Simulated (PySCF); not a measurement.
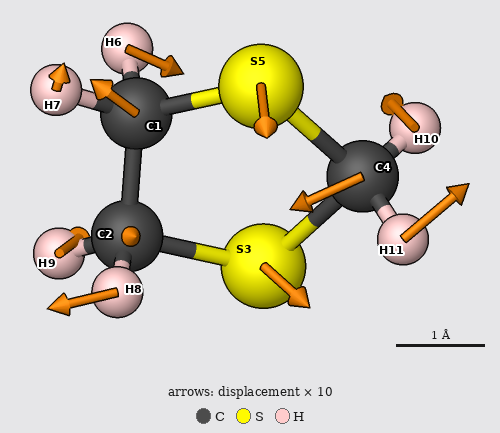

This is a relaxation of C3H6S2. The starting structure is drawn; orange arrows show the displacements, 10 times their true length. The two geometries are superimposed by the best rigid fit.

A ball-and-stick model, seen at a tilt.

The start comes from MMFF94s. Its atoms were then displaced at random by about 0.03 Å.

Computed with PBE0-D3(BJ)/def2-SVP geometry optimisation, gas phase in PySCF. 

Q: What did the optimiser do to the structure, and how much energy did it gain?

A: After 7 geometry steps the energy has fallen by 0.708 eV. The largest moves after the best rigid fit, 0.10 Å, are those of S5 and H11. By element the largest moves are S 0.10 Å, H 0.10 Å, C 0.10 Å. Among the contacts that change: S3–C4 1.939 → 1.828 Å, C4–H10 0.994 → 1.100 Å, C1–H7 1.166 → 1.101 Å, C1–S5 1.752 → 1.813 Å. Among the angles between lasting bonds that change: H6–C1–H7 100.6° → 108.8°, H10–C4–H11 117.3° → 109.0°, S3–C4–S5 104.2° → 110.6°.

Timing: the PBE0-D3(BJ)/def2-SVP geometry optimisation behind this (11 atoms in its input) took 27 s (wall time) on one thread of Arm Neoverse V2, with a peak memory of 0.45 GiB. The host was shared, so the time is rough.
